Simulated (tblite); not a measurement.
**Geometry relaxation of C$_{2}$H$_{9}$NSi**

System: C$_{2}$H$_{9}$NSi, SMILES CN(C)[SiH3].
Method: GFN2-xTB geometry optimisation, gas phase (tblite 0.8.0).

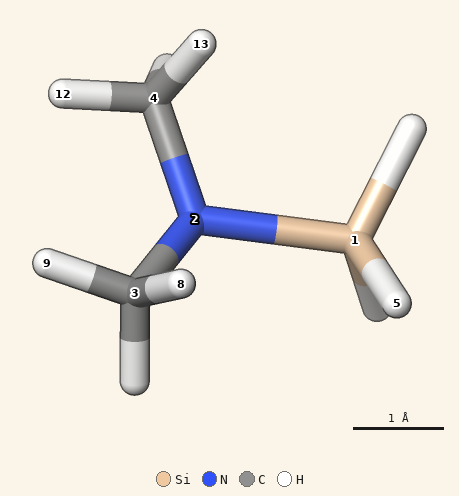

The starting structure (stick view, seen at a tilt; atoms are numbered from 1 in the order of the input). Bond lengths as drawn: C–H 1.03 to 1.05 Å, C–N 1.43 to 1.46 Å, H–Si 1.40 to 1.42 Å and N–Si 1.82 Å.

Results in brief:

- outcome: converged
- total energy: −368.4684 eV
- hardware: 1 CPU thread, shared host
- wall time: 2 s
- peak memory: 0.18 GiB

Input file:
```
{"job": {"kind": "relax", "xc": "GFN2-xTB", "basis": "xTB"}, "charge": 0, "multiplicity": 1}
Si    -1.755731    -0.013173     0.543201
N     -0.186275     0.845105     0.202626
C      0.736006     0.188458    -0.712053
C     -0.274651     2.271701     0.092473
H     -1.927895    -1.006347    -0.452725
H     -1.676435    -0.614506     1.823931
H     -2.811415     0.896843     0.484245
H      0.208768    -0.037171    -1.577214
H      1.513352     0.850361    -0.946301
H      1.117609    -0.652108    -0.251788
H     -0.526423     2.669621     1.035512
H      0.640537     2.667566    -0.215379
H     -1.009568     2.529341    -0.599033
```

The first line tells a small driver script what to run in tblite; the rest is the geometry in Å.

Launch command:
```bash
OMP_NUM_THREADS=1 python <driver script> task.json out
```

Log:
```
step      E/eV     max force
  0    -367.72721    2.871
  1    -368.13916    0.827
  2    -368.18677    0.394
  3    -368.20037    0.296
  4    -368.21574    0.221
  5    -368.22106    0.293
  6    -368.23092    0.372
  7    -368.23898    0.330
  8    -368.24576    0.211
  9    -368.25015    0.180
 10    -368.25528    0.179
 11    -368.26309    0.257
 12    -368.27271    0.267
 13    -368.28051    0.228
 14    -368.28629    0.189
 15    -368.29108    0.164
 16    -368.29433    0.144
 17    -368.29685    0.119
 18    -368.29857    0.105
 19    -368.30001    0.121
 20    -368.30158    0.106
 21    -368.30325    0.131
 22    -368.30460    0.111
 23    -368.30565    0.075
 24    -368.30689    0.098
 25    -368.30870    0.125
 26    -368.31105    0.130
 27    -368.31372    0.144
 28    -368.31681    0.153
 29    -368.32088    0.161
 30    -368.32621    0.207
 31    -368.33205    0.212
 32    -368.33764    0.209
 33    -368.33930    0.300
 34    -368.34525    0.185
 35    -368.35073    0.181
 36    -368.36700    0.210
 37    -368.37401    0.600
 38    -368.38456    0.262
 39    -368.39212    0.219
 40    -368.39702    0.488
 41    -368.40658    0.198
 42    -368.41076    0.153
 43    -368.41521    0.266
 44    -368.41853    0.211
 45    -368.42344    0.132
 46    -368.42557    0.139
 47    -368.42983    0.180
 48    -368.43337    0.205
 49    -368.43708    0.153
 50    -368.43899    0.206
 51    -368.44174    0.122
 52    -368.44338    0.096
 53    -368.44592    0.109
 54    -368.44811    0.127
 55    -368.44986    0.114
 56    -368.45137    0.102
 57    -368.45271    0.081
 58    -368.45397    0.106
 59    -368.45514    0.108
 60    -368.45663    0.082
 61    -368.45706    0.051
 62    -368.45737    0.042
 63    -368.45790    0.044
 64    -368.45839    0.048
 65    -368.45872    0.036
 66    -368.45886    0.029
 67    -368.45894    0.032
 68    -368.45908    0.035
 69    -368.45930    0.039
 70    -368.45959    0.044
 71    -368.45984    0.037
 72    -368.46001    0.036
 73    -368.46018    0.037
 74    -368.46039    0.040
 75    -368.46064    0.040
 76    -368.46090    0.041
 77    -368.46118    0.043
 78    -368.46159    0.066
 79    -368.46225    0.088
 80    -368.46309    0.077
 81    -368.46383    0.078
 82    -368.46438    0.073
 83    -368.46485    0.073
 84    -368.46537    0.092
 85    -368.46602    0.088
 86    -368.46668    0.061
 87    -368.46712    0.029
 88    -368.46724    0.025
 89    -368.46733    0.022
 90    -368.46738    0.015
 91    -368.46742    0.014
 92    -368.46746    0.011
 93    -368.46748    0.012
 94    -368.46751    0.013
 95    -368.46753    0.014
 96    -368.46756    0.012
 97    -368.46759    0.014
 98    -368.46762    0.019
 99    -368.46767    0.024
100    -368.46774    0.030
101    -368.46784    0.037
102    -368.46795    0.042
103    -368.46805    0.033
104    -368.46812    0.015
105    -368.46815    0.014
106    -368.46817    0.012
107    -368.46819    0.015
108    -368.46822    0.015
109    -368.46826    0.018
110    -368.46830    0.021
111    -368.46834    0.021
112    -368.46837    0.016
113    -368.46840    0.014
114    -368.46842    0.012
115    -368.46844    0.010
116    -368.46844    0.010
117    -368.46845    0.008
```

Trajectory as extended XYZ (Å, eV, eV/Å), 17 of the 31 frames kept, from step=0 to step=117:
```
13
Properties=species:S:1:pos:R:3:forces:R:3 step=0 energy=-367.72721
Si   -1.7557   -0.0132    0.5432    2.7600   0.7030  -0.3580
N    -0.1863    0.8451    0.2026   -1.5490  -1.5230   1.0240
C     0.7360    0.1885   -0.7121   -1.2760   1.5070   0.8840
C    -0.2747    2.2717    0.0925   -0.0100  -1.0660   0.3410
H    -1.9279   -1.0063   -0.4527   -0.1520  -0.7680  -0.7660
H    -1.6764   -0.6145    1.8239    0.1660  -0.3870   0.9550
H    -2.8114    0.8968    0.4842   -1.2000   1.1190  -0.0690
H     0.2088   -0.0372   -1.5772   -0.6340  -0.7740  -1.9590
H     1.5134    0.8504   -0.9463    1.2580   0.9510  -0.2960
H     1.1176   -0.6521   -0.2518    0.7360  -1.8610   0.8500
H    -0.5264    2.6696    1.0355   -0.3340   0.5490   1.1820
H     0.6405    2.6676   -0.2154    1.5730   0.6810  -0.4350
H    -1.0096    2.5293   -0.5990   -1.3370   0.8690  -1.3510
13
Properties=species:S:1:pos:R:3:forces:R:3 step=8 energy=-368.24576
Si   -1.7148   -0.0240    0.5554    0.0630   0.0280  -0.0150
N    -0.2471    0.8267    0.1917   -0.1150  -0.0010  -0.1760
C     0.6986    0.1926   -0.7091   -0.0220   0.0460   0.0290
C    -0.2993    2.2753    0.0956    0.0200  -0.0760  -0.0220
H    -1.9307   -1.0438   -0.4802   -0.0270  -0.0370   0.0950
H    -1.6225   -0.6285    1.8918    0.0480   0.0330  -0.0820
H    -2.8189    0.9368    0.4881   -0.0310  -0.0300   0.0720
H     0.2658   -0.0967   -1.6720   -0.0830   0.0990  -0.0630
H     1.5255    0.8693   -0.9054    0.1320   0.0460   0.0090
H     1.1032   -0.7126   -0.2605   -0.0520  -0.0380   0.1610
H    -0.5618    2.7083    1.0606   -0.0470  -0.1120   0.0380
H     0.6769    2.6608   -0.1882    0.1110   0.0370   0.0220
H    -1.0270    2.6315   -0.6403    0.0020   0.0060  -0.0670
13
Properties=species:S:1:pos:R:3:forces:R:3 step=16 energy=-368.29433
Si   -1.7185   -0.0339    0.5551    0.0010  -0.0010  -0.0010
N    -0.3575    0.8564   -0.0011   -0.0420  -0.0490   0.0850
C     0.6895    0.1931   -0.7401   -0.0690   0.0720   0.0570
C    -0.3124    2.2991    0.0597   -0.0010  -0.1110   0.0170
H    -1.9624   -1.1215   -0.4029   -0.0290   0.0350   0.0800
H    -1.4930   -0.6098    1.9000   -0.0050   0.0640  -0.1280
H    -2.8267    0.9230    0.5769   -0.0350  -0.0790   0.0590
H     0.3687   -0.0716   -1.7529    0.0480  -0.0140  -0.0410
H     1.5634    0.8369   -0.8121    0.0860   0.0250  -0.0190
H     0.9805   -0.7161   -0.2157    0.0120  -0.0760  -0.0630
H    -0.6381    2.6288    1.0456   -0.0420   0.0620  -0.0160
H     0.7099    2.6426   -0.0917    0.0270   0.0590  -0.0060
H    -0.9554    2.7686   -0.6932    0.0500   0.0130  -0.0240
13
Properties=species:S:1:pos:R:3:forces:R:3 step=24 energy=-368.30689
Si   -1.7248   -0.0257    0.5482    0.0200  -0.0510   0.0740
N    -0.3584    0.8577   -0.0103   -0.0520  -0.0210   0.0450
C     0.6949    0.1939   -0.7456   -0.0700   0.0600   0.0330
C    -0.3094    2.3015    0.0554   -0.0010  -0.0600  -0.0350
H    -1.9977   -1.1381   -0.3691    0.0000   0.0560  -0.0150
H    -1.4592   -0.5903    1.8834    0.0090   0.0090   0.0020
H    -2.8683    0.8862    0.6273    0.0480  -0.0110  -0.0280
H     0.4046   -0.0457   -1.7753   -0.0200   0.0570  -0.0110
H     1.5809    0.8280   -0.7822    0.0350  -0.0250   0.0200
H     0.9591   -0.7404   -0.2473   -0.0100   0.0320  -0.0220
H    -0.6785    2.6419    1.0242    0.0010  -0.0290  -0.0530
H     0.7189    2.6462   -0.0576    0.0180   0.0080   0.0350
H    -0.9140    2.7805   -0.7236    0.0210  -0.0240  -0.0460
13
Properties=species:S:1:pos:R:3:forces:R:3 step=32 energy=-368.33764
Si   -1.7098   -0.0461    0.6106    0.0810   0.0750  -0.0860
N    -0.3486    0.8447    0.0433    0.0250   0.0100  -0.0700
C     0.6824    0.2205   -0.7511   -0.0510  -0.0070   0.0460
C    -0.3110    2.2859    0.0195    0.0280  -0.0880  -0.0180
H    -2.0688   -1.0951   -0.3417    0.0920  -0.1590  -0.0200
H    -1.3657   -0.5792    1.9306   -0.0180  -0.1180   0.0600
H    -2.8878    0.8074    0.7001   -0.0160   0.1970   0.0680
H     0.4235    0.1567   -1.8152   -0.0150   0.0230   0.0120
H     1.6102    0.7898   -0.6620    0.0250   0.0010  -0.0020
H     0.8709   -0.7820   -0.3762   -0.0520  -0.1010  -0.0440
H    -0.8231    2.6663    0.8990   -0.1140   0.1000  -0.0840
H     0.7290    2.6118    0.0603    0.0740   0.1020   0.0670
H    -0.7533    2.7150   -0.8897   -0.0600  -0.0340   0.0720
13
Properties=species:S:1:pos:R:3:forces:R:3 step=36 energy=-368.36700
Si   -1.6942   -0.0518    0.6344   -0.1410  -0.0620   0.0270
N    -0.3577    0.8423    0.0360   -0.0290   0.0410   0.0670
C     0.6723    0.2253   -0.7520    0.0130  -0.1250  -0.0450
C    -0.3105    2.2769    0.0061   -0.1170   0.1730   0.0220
H    -2.0541   -1.1101   -0.3227    0.0820  -0.0130   0.1050
H    -1.3272   -0.6057    1.9529   -0.0720  -0.0320  -0.1110
H    -2.8592    0.8325    0.7462    0.1050   0.0260   0.0580
H     0.4459    0.2452   -1.8227   -0.0380   0.0180  -0.1140
H     1.6122    0.7607   -0.6050    0.1090  -0.0920   0.0510
H     0.7949   -0.8133   -0.4482    0.0350   0.0450  -0.0210
H    -0.9173    2.6903    0.8100    0.0450  -0.0410  -0.0020
H     0.7224    2.6102    0.1294    0.0210   0.0750   0.1050
H    -0.6797    2.6932   -0.9369   -0.0130  -0.0130  -0.1420
13
Properties=species:S:1:pos:R:3:forces:R:3 step=44 energy=-368.41853
Si   -1.6744   -0.0630    0.6880    0.1170   0.0040   0.0630
N    -0.4080    0.8564   -0.0168    0.0050  -0.0110  -0.0670
C     0.6441    0.2375   -0.7761    0.0960  -0.0550  -0.0350
C    -0.3318    2.2918   -0.0426   -0.0120   0.0660  -0.0020
H    -2.0233   -1.1678   -0.2144   -0.0520   0.0700  -0.0040
H    -1.2339   -0.6653    1.9605   -0.0390   0.0250   0.0090
H    -2.7783    0.8713    0.9069    0.0050  -0.0610   0.0010
H     0.5421    0.4581   -1.8497    0.0460  -0.0050   0.1060
H     1.6279    0.6008   -0.4444   -0.1180  -0.0410  -0.0410
H     0.6120   -0.8411   -0.6374    0.0160   0.0400  -0.0410
H    -1.1156    2.7136    0.5827    0.0370   0.0080  -0.0380
H     0.6443    2.6323    0.3403   -0.1830  -0.0390  -0.0960
H    -0.4572    2.6711   -1.0695    0.0820  -0.0010   0.1460
13
Properties=species:S:1:pos:R:3:forces:R:3 step=52 energy=-368.44338
Si   -1.6274   -0.0667    0.7359   -0.0190   0.0080   0.0180
N    -0.4664    0.8654   -0.1192   -0.0130  -0.0480  -0.0150
C     0.6330    0.2360   -0.8017    0.0360   0.0000  -0.0190
C    -0.3534    2.3000   -0.0763   -0.0080  -0.0250  -0.0080
H    -2.0511   -1.1600   -0.1444    0.0310  -0.0080  -0.0220
H    -1.1565   -0.6719    1.9974    0.0470   0.0610  -0.0370
H    -2.7343    0.8407    1.0170   -0.0190   0.0580   0.0210
H     0.6732    0.5599   -1.8481   -0.0060   0.0210  -0.0010
H     1.5964    0.4872   -0.3389   -0.0490  -0.0090   0.0340
H     0.5090   -0.8435   -0.7781    0.0260   0.0090  -0.0150
H    -1.2260    2.7200    0.4173    0.0450   0.0140   0.0260
H     0.5519    2.6197    0.4599   -0.0860  -0.0420  -0.0080
H    -0.3005    2.7087   -1.0933    0.0140  -0.0380   0.0270
13
Properties=species:S:1:pos:R:3:forces:R:3 step=60 energy=-368.45663
Si   -1.6189   -0.0575    0.7588    0.0590  -0.0180  -0.0120
N    -0.5250    0.8543   -0.2040    0.0110   0.0290   0.0090
C     0.6182    0.2330   -0.8212    0.0140   0.0290   0.0110
C    -0.3784    2.2824   -0.1004    0.0200   0.0180   0.0770
H    -2.0507   -1.1624   -0.1018   -0.0090  -0.0160   0.0400
H    -1.0457   -0.6161    1.9987   -0.0120   0.0120  -0.0170
H    -2.7030    0.8564    1.1124    0.0090  -0.0030  -0.0390
H     0.7793    0.6501   -1.8193   -0.0200   0.0180  -0.0510
H     1.5373    0.3978   -0.2437   -0.0320  -0.0180   0.0450
H     0.4544   -0.8362   -0.9127   -0.0100  -0.0380   0.0030
H    -1.2929    2.7186    0.2929    0.0070   0.0040  -0.0050
H     0.4543    2.5705    0.5568   -0.0210  -0.0490  -0.0090
H    -0.1811    2.7049   -1.0889   -0.0150   0.0310  -0.0510
13
Properties=species:S:1:pos:R:3:forces:R:3 step=68 energy=-368.45908
Si   -1.6114   -0.0562    0.7527    0.0070  -0.0220   0.0110
N    -0.5372    0.8578   -0.2283   -0.0210   0.0140   0.0020
C     0.6136    0.2326   -0.8259    0.0060   0.0090   0.0030
C    -0.3817    2.2832   -0.0999    0.0190   0.0200   0.0020
H    -2.0492   -1.1781   -0.0805    0.0040  -0.0110   0.0080
H    -1.0235   -0.5957    1.9918    0.0000   0.0010   0.0180
H    -2.6939    0.8586    1.1007   -0.0290   0.0090  -0.0180
H     0.7938    0.6483   -1.8218    0.0030   0.0180  -0.0140
H     1.5175    0.3902   -0.2238    0.0100  -0.0100   0.0000
H     0.4449   -0.8366   -0.9191   -0.0040  -0.0150  -0.0120
H    -1.2952    2.7191    0.2961    0.0130  -0.0020   0.0080
H     0.4504    2.5475    0.5665   -0.0100  -0.0020  -0.0090
H    -0.1802    2.7250   -1.0811    0.0020  -0.0090   0.0020
13
Properties=species:S:1:pos:R:3:forces:R:3 step=76 energy=-368.46090
Si   -1.6122   -0.0583    0.7590    0.0050   0.0140  -0.0220
N    -0.5428    0.8568   -0.2290    0.0020   0.0070  -0.0110
C     0.6088    0.2372   -0.8325   -0.0110  -0.0210   0.0080
C    -0.3780    2.2815   -0.0962    0.0010   0.0040   0.0060
H    -2.0350   -1.2055   -0.0488    0.0280   0.0130  -0.0030
H    -1.0193   -0.5709    2.0081   -0.0280   0.0250   0.0160
H    -2.7160    0.8509    1.0621    0.0150  -0.0210   0.0100
H     0.7996    0.6771   -1.8173    0.0000  -0.0110   0.0290
H     1.5091    0.3700   -0.2183    0.0070   0.0100  -0.0170
H     0.4327   -0.8285   -0.9513   -0.0100  -0.0120  -0.0270
H    -1.2857    2.7258    0.3036    0.0100  -0.0140   0.0070
H     0.4599    2.5379    0.5647   -0.0030  -0.0030   0.0270
H    -0.1732    2.7217   -1.0767   -0.0170   0.0090  -0.0250
13
Properties=species:S:1:pos:R:3:forces:R:3 step=84 energy=-368.46537
Si   -1.6068   -0.0552    0.7652   -0.0320   0.0540  -0.0260
N    -0.5517    0.8554   -0.2446    0.0050  -0.0050  -0.0180
C     0.5952    0.2346   -0.8561   -0.0180  -0.0300  -0.0220
C    -0.3675    2.2765   -0.0874   -0.0620  -0.0340   0.0590
H    -1.9383   -1.2651    0.0062    0.0350   0.0560   0.0240
H    -1.0594   -0.4509    2.0757    0.0130  -0.0140   0.0010
H    -2.7578    0.8200    0.9904    0.0120  -0.0260  -0.0230
H     0.8238    0.7340   -1.8020    0.0130  -0.0070  -0.0160
H     1.4834    0.2965   -0.2152    0.0290   0.0040   0.0020
H     0.3886   -0.8141   -1.0561   -0.0130   0.0080   0.0120
H    -1.2658    2.7178    0.3364   -0.0080   0.0080  -0.0130
H     0.4754    2.5074    0.5751    0.0350   0.0130   0.0070
H    -0.1711    2.7388   -1.0601   -0.0090  -0.0260   0.0120
13
Properties=species:S:1:pos:R:3:forces:R:3 step=88 energy=-368.46724
Si   -1.6112   -0.0494    0.7638    0.0010  -0.0030   0.0110
N    -0.5451    0.8549   -0.2371    0.0000   0.0060  -0.0030
C     0.5934    0.2332   -0.8631    0.0120  -0.0020  -0.0010
C    -0.3627    2.2742   -0.0724    0.0180   0.0140  -0.0100
H    -1.8933   -1.2756    0.0158    0.0070   0.0170   0.0120
H    -1.0923   -0.4160    2.0960   -0.0010   0.0020  -0.0170
H    -2.7839    0.8060    0.9380   -0.0040  -0.0060  -0.0080
H     0.8153    0.7287   -1.8133   -0.0220   0.0000   0.0000
H     1.4921    0.2944   -0.2349   -0.0120  -0.0040  -0.0010
H     0.3787   -0.8145   -1.0569    0.0060  -0.0060   0.0020
H    -1.2463    2.7144    0.3823   -0.0010  -0.0220   0.0020
H     0.5057    2.5037    0.5590   -0.0150   0.0030   0.0010
H    -0.2026    2.7417   -1.0497    0.0100   0.0000   0.0120
13
Properties=species:S:1:pos:R:3:forces:R:3 step=96 energy=-368.46756
Si   -1.6109   -0.0454    0.7645   -0.0030  -0.0100   0.0050
N    -0.5449    0.8552   -0.2393   -0.0030   0.0020   0.0040
C     0.5918    0.2314   -0.8664    0.0050   0.0050   0.0000
C    -0.3603    2.2735   -0.0702    0.0020   0.0080   0.0000
H    -1.8814   -1.2768    0.0233   -0.0020  -0.0040   0.0000
H    -1.0936   -0.4036    2.0990   -0.0030   0.0090  -0.0030
H    -2.7919    0.8015    0.9256    0.0060  -0.0030  -0.0020
H     0.8111    0.7291   -1.8158   -0.0020  -0.0050  -0.0050
H     1.4898    0.2909   -0.2374    0.0010  -0.0020  -0.0100
H     0.3766   -0.8163   -1.0616    0.0000   0.0060   0.0050
H    -1.2450    2.7077    0.3876   -0.0010   0.0060  -0.0030
H     0.5070    2.5022    0.5628   -0.0070  -0.0060   0.0030
H    -0.2005    2.7464   -1.0447    0.0060  -0.0050   0.0070
13
Properties=species:S:1:pos:R:3:forces:R:3 step=104 energy=-368.46812
Si   -1.6075   -0.0445    0.7677   -0.0090   0.0070  -0.0100
N    -0.5448    0.8554   -0.2403   -0.0010   0.0070  -0.0030
C     0.5858    0.2309   -0.8772    0.0040  -0.0010  -0.0050
C    -0.3575    2.2721   -0.0610    0.0060   0.0120  -0.0050
H    -1.8582   -1.2887    0.0418    0.0000  -0.0060   0.0030
H    -1.0937   -0.3702    2.1104   -0.0030  -0.0060   0.0140
H    -2.7998    0.7910    0.9046    0.0010  -0.0040   0.0040
H     0.7991    0.7296   -1.8272    0.0000   0.0080  -0.0090
H     1.4902    0.2823   -0.2572   -0.0020   0.0110   0.0040
H     0.3637   -0.8144   -1.0746    0.0010  -0.0130   0.0020
H    -1.2546    2.7097    0.3699    0.0090  -0.0020   0.0020
H     0.4909    2.4956    0.5991   -0.0080  -0.0080  -0.0020
H    -0.1658    2.7470   -1.0286    0.0030  -0.0070   0.0040
13
Properties=species:S:1:pos:R:3:forces:R:3 step=112 energy=-368.46837
Si   -1.6102   -0.0447    0.7649   -0.0110   0.0080   0.0000
N    -0.5442    0.8554   -0.2395    0.0000  -0.0010  -0.0010
C     0.5844    0.2319   -0.8815    0.0010   0.0010  -0.0030
C    -0.3528    2.2712   -0.0561   -0.0050   0.0050  -0.0080
H    -1.8519   -1.2948    0.0455    0.0020   0.0040   0.0010
H    -1.1051   -0.3612    2.1131    0.0030  -0.0080   0.0140
H    -2.8076    0.7850    0.8949    0.0050  -0.0020  -0.0040
H     0.7827    0.7209   -1.8404   -0.0020  -0.0070   0.0030
H     1.4945    0.3021   -0.2715   -0.0040   0.0000  -0.0010
H     0.3701   -0.8188   -1.0613    0.0080   0.0140  -0.0020
H    -1.2483    2.7107    0.3755   -0.0040  -0.0010   0.0000
H     0.4947    2.4905    0.6062    0.0040  -0.0110  -0.0010
H    -0.1583    2.7475   -1.0222    0.0030  -0.0020   0.0040
13
Properties=species:S:1:pos:R:3:forces:R:3 step=117 energy=-368.46845
Si   -1.6110   -0.0442    0.7659    0.0070  -0.0020   0.0030
N    -0.5457    0.8551   -0.2404   -0.0010  -0.0010  -0.0020
C     0.5836    0.2330   -0.8827    0.0000   0.0000   0.0000
C    -0.3525    2.2706   -0.0558    0.0010  -0.0040   0.0020
H    -1.8500   -1.2950    0.0470   -0.0010   0.0020  -0.0010
H    -1.1072   -0.3622    2.1153   -0.0020   0.0010  -0.0010
H    -2.8079    0.7858    0.8933   -0.0020   0.0020   0.0000
H     0.7786    0.7189   -1.8438    0.0000   0.0030   0.0020
H     1.4941    0.3082   -0.2741    0.0010   0.0010  -0.0020
H     0.3733   -0.8185   -1.0594    0.0000  -0.0020   0.0010
H    -1.2481    2.7113    0.3742   -0.0010   0.0010  -0.0020
H     0.4943    2.4859    0.6088    0.0010  -0.0010  -0.0010
H    -0.1537    2.7467   -1.0209   -0.0020   0.0010   0.0020
```

Hardware used: one thread of Intel Xeon Platinum 8259CL. The machine was shared with other jobs.
